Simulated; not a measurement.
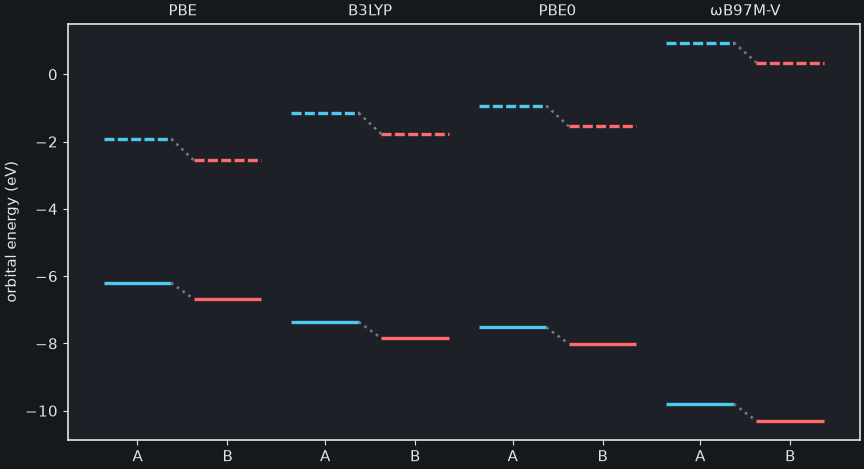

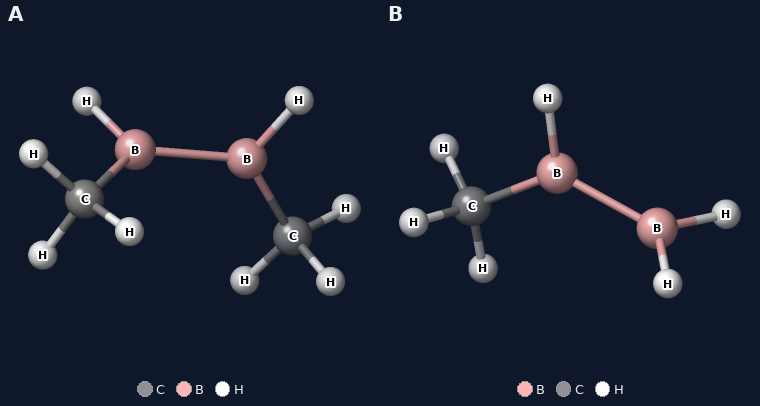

One change: A, C₂H₈B₂ (SMILES CBBC), becomes B, CH₆B₂ (SMILES BBC). CH₃ on B is replaced by H. HOMO (solid) and LUMO (dashed) computed in def2-TZVPP at PBE0-D4/def2-TZVP geometries, both minima by their frequencies, gas phase. Empty levels above zero depend strongly on the basis.

Q: What does the change do to HOMO and LUMO?

A: PBE: the HOMO falls by 0.48 eV, the LUMO falls by 0.63 eV, and the separation goes from 4.28 to 4.12 eV. B3LYP: the HOMO falls by 0.48 eV, the LUMO falls by 0.62 eV, and the separation goes from 6.21 to 6.07 eV. PBE0: the HOMO falls by 0.49 eV, the LUMO falls by 0.61 eV, and the separation goes from 6.59 to 6.47 eV. ωB97M-V: the HOMO falls by 0.50 eV, the LUMO falls by 0.60 eV, and the separation goes from 10.75 to 10.65 eV.

Q: Do the functionals agree on the effect?

A: They agree on the direction for both levels; the HOMO shift lies between −0.50 and −0.48 eV and the LUMO shift between −0.63 and −0.60 eV, while the separations themselves differ by up to 6.5 eV between functionals.

Caveats: one conformer of each flexible molecule.
